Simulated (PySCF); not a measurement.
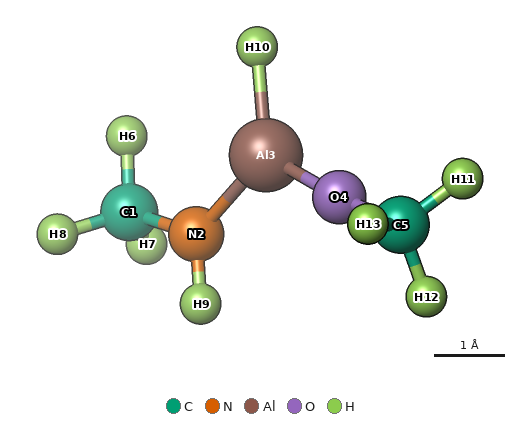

Fig. 1: The structure (ball-and-stick view, seen at a tilt; atoms are numbered from 1 in the order of the input). Sticks mark near contacts. Bond lengths as drawn: Al–H 1.58 Å, Al–N 1.77 Å, Al–O 1.67 Å, C–H 1.10 to 1.11 Å, C–N 1.44 Å, C–O 1.37 Å and H–N 1.02 Å.

**Two runs on C2H8AlNO**

System: C2H8AlNO, SMILES C[NH][AlH][O]C.
Method of run 1: GIAO HF/pcSseg-2 NMR shielding, non-relativistic, gas phase (PySCF 2.14.0).

The geometry comes from this level: PBE0-D3(BJ)/def2-SVP. Text and figures count atoms from 1; the logs count them from 0 in places.

Input, run 1:
```
{"job": {"kind": "nmr", "xc": "HF", "basis": "pcSseg-2", "pop": false}, "charge": 0, "multiplicity": 1}
C     -2.639573    -0.374674    -0.480254
N     -1.198617    -0.445260    -0.483553
Al    -0.065671     0.566551     0.431934
O      1.578198     0.298862     0.268355
C      2.940388     0.147693     0.210250
H     -2.978794     0.434940     0.186312
H     -3.064134    -0.159927    -1.479205
H     -3.117884    -1.303923    -0.116742
H     -0.848686    -1.180634    -1.089500
H     -0.636999     1.695121     1.378204
H      3.466680     1.114018     0.324083
H      3.261198    -0.290218    -0.753600
H      3.309474    -0.520793     1.010564
```

The first line tells a small driver script what to run in PySCF; the rest is the geometry in Å.

Launched with:
```bash
OMP_NUM_THREADS=1 python <driver script> task.json out
```

Hardware: 1 CPU thread, shared host.

Output (run 1):
```
final grid: 99488 points
cycle   1  E = -451.6817479382  dE =  3.997e-01  |g| = 6.420e-01  |ddm| = 2.351e+00
cycle   2  E = -451.7524663897  dE = -7.072e-02  |g| = 3.875e-01  |ddm| = 5.088e-01
cycle   3  E = -451.7784509302  dE = -2.598e-02  |g| = 6.493e-02  |ddm| = 1.835e-01
cycle   4  E = -451.7797844548  dE = -1.334e-03  |g| = 1.439e-02  |ddm| = 8.016e-02
cycle   5  E = -451.7798484843  dE = -6.403e-05  |g| = 3.896e-03  |ddm| = 1.623e-02
cycle   6  E = -451.7798543396  dE = -5.855e-06  |g| = 1.070e-03  |ddm| = 6.087e-03
cycle   7  E = -451.7798548565  dE = -5.169e-07  |g| = 4.545e-04  |ddm| = 1.571e-03
cycle   8  E = -451.7798549448  dE = -8.833e-08  |g| = 1.122e-04  |ddm| = 5.446e-04
cycle   9  E = -451.7798549551  dE = -1.031e-08  |g| = 3.437e-05  |ddm| = 1.760e-04
cycle  10  E = -451.7798549561  dE = -9.544e-10  |g| = 7.300e-06  |ddm| = 7.530e-05
converged SCF energy = -451.7798549561

GIAO shielding tensors (ppm)
atom      isotropic    diamagn.    paramagn.     s11        s22        s33       span
  0 C      163.432     227.638     -64.206    141.218    159.517    189.562     48.343
  1 N      237.173     325.071     -87.899    196.343    237.123    278.052     81.710
  2 Al     473.983     793.356    -319.373    422.830    464.084    535.036    112.206
  3 O      341.935     403.272     -61.338    306.168    354.341    365.296     59.128
  4 C      142.159     229.499     -87.340    118.908    119.551    188.018     69.111
  5 H       29.184      28.101       1.082     25.012     28.044     34.496      9.484
  6 H       29.216      26.814       2.403     23.944     27.275     36.431     12.487
  7 H       29.219      26.890       2.328     23.937     27.278     36.442     12.505
  8 H       31.224      35.070      -3.847     22.918     30.324     40.429     17.511
  9 H       27.741      29.748      -2.007     24.078     26.385     32.760      8.682
 10 H       28.126      27.207       0.919     23.882     26.056     34.439     10.556
 11 H       28.212      28.586      -0.374     23.844     26.322     34.469     10.625
 12 H       28.186      27.911       0.275     23.930     26.089     34.540     10.610
```

The input of run 2 differs as follows (lines with − go, lines with + come):
```diff
-"xc": "HF"
+"xc": "KT2"
```

How does run 2 compare with run 1?

The total energies belong to different methods, so their difference says nothing on which is more stable or more accurate. The HOMO goes from −9.86 to −5.40 eV. The LUMO goes from 2.15 to −0.74 eV. The dipole moment goes from 0.90 to 0.94 D. Of all shieldings, the largest change is that of O4, by −41.5 ppm. The method changes from HF to KT2. Exact exchange removes part of the self-interaction error of semilocal functionals, which pushes filled and empty levels apart. The SCF takes 16 iterations against 10.

Output (run 2):
```
coarse grid: 10904 points
cycle   1  E = -458.9325057328  dE =  3.260e-01  |g| = 1.017e+00  |ddm| = 2.387e+00
cycle   2  E = -457.7988434022  dE =  1.134e+00  |g| = 2.422e+00  |ddm| = 2.708e+00
cycle   3  E = -459.1217510298  dE = -1.323e+00  |g| = 2.905e-01  |ddm| = 2.391e+00
cycle   4  E = -459.1293790090  dE = -7.628e-03  |g| = 2.409e-01  |ddm| = 3.123e-01
cycle   5  E = -459.1417689471  dE = -1.239e-02  |g| = 4.789e-02  |ddm| = 1.551e-01
cycle   6  E = -459.1422777404  dE = -5.088e-04  |g| = 1.608e-02  |ddm| = 4.241e-02
cycle   7  E = -459.1423335953  dE = -5.585e-05  |g| = 3.769e-03  |ddm| = 1.021e-02
cycle   8  E = -459.1423369259  dE = -3.331e-06  |g| = 9.808e-04  |ddm| = 3.761e-03
final grid: 99488 points
cycle   9  E = -459.1686009747  dE = -3.574e-04  |g| = 1.501e-02  |ddm| = 1.020e-01
cycle  10  E = -459.1685152686  dE =  8.571e-05  |g| = 2.354e-02  |ddm| = 2.225e-02
cycle  11  E = -459.1686304954  dE = -1.152e-04  |g| = 5.120e-03  |ddm| = 1.672e-02
cycle  12  E = -459.1686354545  dE = -4.959e-06  |g| = 1.179e-03  |ddm| = 3.203e-03
cycle  13  E = -459.1686357694  dE = -3.149e-07  |g| = 2.510e-04  |ddm| = 8.206e-04
cycle  14  E = -459.1686357730  dE = -3.647e-09  |g| = 2.085e-04  |ddm| = 2.362e-04
cycle  15  E = -459.1686357817  dE = -8.729e-09  |g| = 1.742e-05  |ddm| = 1.167e-04
cycle  16  E = -459.1686357818  dE = -6.958e-11  |g| = 3.568e-06  |ddm| = 1.934e-05
converged SCF energy = -459.1686357818

GIAO shielding tensors (ppm)
atom      isotropic    diamagn.    paramagn.     s11        s22        s33       span
  0 C      151.456     232.316     -80.861    122.338    148.551    183.478     61.141
  1 N      206.388     321.887    -115.499    150.602    213.434    255.127    104.526
  2 Al     446.526     800.145    -353.618    400.555    437.899    501.125    100.570
  3 O      300.398     397.594     -97.196    252.914    318.784    329.497     76.583
  4 C      125.906     232.432    -106.525     96.354     97.601    183.764     87.410
  5 H       28.324      28.400      -0.076     24.680     27.210     33.083      8.403
  6 H       28.370      26.449       1.921     23.105     26.560     35.444     12.339
  7 H       28.368      26.542       1.826     23.088     26.558     35.458     12.370
  8 H       30.015      34.494      -4.478     23.032     29.431     37.583     14.551
  9 H       26.847      29.600      -2.753     23.397     25.513     31.632      8.235
 10 H       27.013      26.681       0.332     22.933     24.649     33.456     10.523
 11 H       27.145      28.110      -0.964     22.922     24.854     33.659     10.737
 12 H       27.107      27.383      -0.276     23.020     24.683     33.618     10.598
```

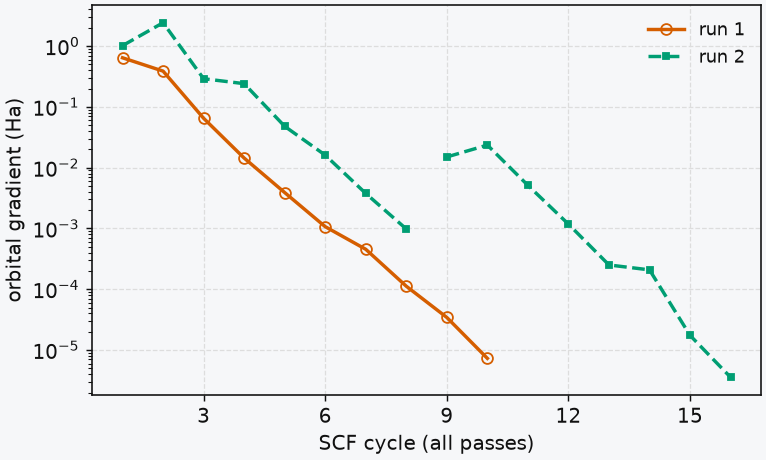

Fig. 2: Convergence of the two runs: orbital gradient against the SCF cycle. A break in a curve parts two SCF passes (coarse and final grid). Run 1 takes 10 cycles in all, and run 2 takes 16.

The two runs side by side:

| quantity | run 1 | run 2 |
| --- | --- | --- |
| outcome | converged | converged |
| total energy (hartree) | −451.779855 | −459.168636 |
| HOMO (eV) | −9.86 | −5.40 |
| LUMO (eV) | 2.15 | −0.74 |
| dipole moment (D) | 0.90 | 0.94 |
| shielding of C1 (ppm) | 163.4 | 151.5 |
| shielding of N2 (ppm) | 237.2 | 206.4 |
| shielding of Al3 (ppm) | 474.0 | 446.5 |
| shielding of O4 (ppm) | 341.9 | 300.4 |
| shielding of C5 (ppm) | 142.2 | 125.9 |
| shielding of H9 (ppm) | 31.2 | 30.0 |
| shielding of H11 (ppm) | 28.1 | 27.0 |
| SCF iterations | 10 | 16 |
| basis functions | 299 | 299 |
| wall time (shared host) | 16 s | 39 s |

Hardware used for the timed runs behind this: one thread of Arm Neoverse V2. The machines were shared with other jobs.
